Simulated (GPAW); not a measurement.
# The band structure of PbSe

A single layer of PbSe with a hexagonal cell, 1.6 Å from its lowest to its highest nuclei, a = 4.077 Å in the plane. The plot shows bands calculated in GPAW with the PBE functional (a plane-wave cutoff of 450 eV). Dots are the computed points. Zero is the top of the valence band.

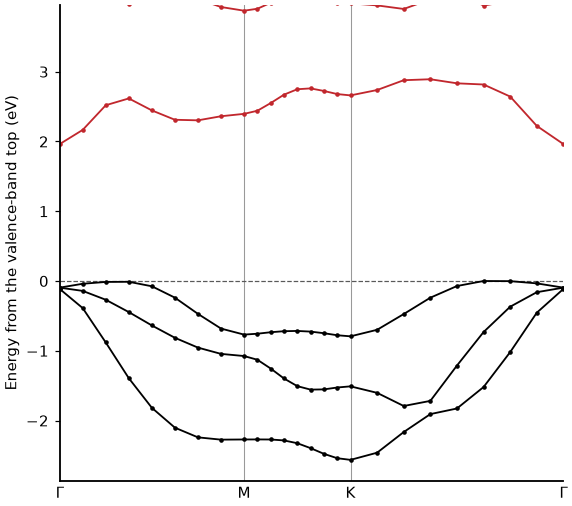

## Exercises

1. Where on the path is the highest filled state?
2. Where is the bottom of the conduction band?
3. Is the gap on this path direct, and how large is it?

## Answers

1. Between Γ and K (about 38 % of the way from Γ). Another maximum, between Γ and M (about 37 % of the way from Γ), lies only 11 meV lower.
2. At Γ.
3. Indirect, 1.96 eV; the smallest vertical gap is 2.06 eV.

PBE as a rule gives too small a gap, so the measured one is probably larger. Spin–orbit coupling is left out.

Wall times in the study that this comes from, which may hold more runs than are used here (GPAW, PBE, PbSe, 2 atoms, cutoff 450 eV), all on 4 MPI ranks of Arm Neoverse V1, shared host:

| run | k-mesh | wall time |
| --- | --- | --- |
| SCF | 9×9×1 | 5.9 s |
| bands | – | 8.1 s |

Each time is that of one step. Some steps read the files of earlier runs, which need not all be listed here.
